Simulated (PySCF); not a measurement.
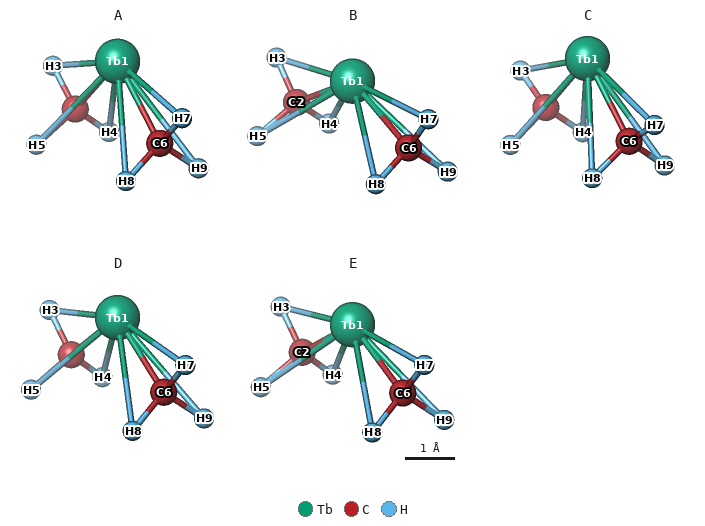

5 geometries from one relaxation of C₂H₆Tb (charge +2), in shuffled order. The picture is a ball-and-stick view, seen from a free direction.

Level of theory: RKS PBE0, Tb lcecp-2-SVP with ECP53, C def2-SVP, H def2-SVP; non-relativistic Hamiltonian with scalar-relativistic core potentials; density fitting (PySCF). Set-up: symmetry kept (C2v).

**Order the frames from highest to lowest energy.**

B, E, D, A, C. They are steps 0, 2, 4, 6, 13, at +25.0 kcal/mol, +9.00 kcal/mol, +3.19 kcal/mol, +0.76 kcal/mol relative to the last. The largest moves after the best rigid fit, 0.69 Å, are those of H4, H5, H8 and H9. Largest moves by element: H 0.69 Å, C 0.54 Å, Tb 0.48 Å. Near-neighbour distances that change, for instance: Tb1–H3 2.872 → 2.668 Å, Tb1–C2 2.318 → 2.115 Å, Tb1–H4 2.872 → 2.739 Å, C2–H3 1.090 → 1.117 Å. Bond angles that change, for instance: C2–Tb1–C6 131.8° → 96.1°, Tb1–C2–H4 109.5° → 112.3°, H4–C2–H5 109.5° → 107.1°. After 13 geometry steps the energy has fallen by 25.0 kcal/mol. Largest force component: 2.6 eV/Å at the start, 0.011 eV/Å at the end.

The PySCF run behind this (9 atoms in its input) took 48 s of wall time on 2 threads of Arm Neoverse V1. The host was shared, so the time is rough.
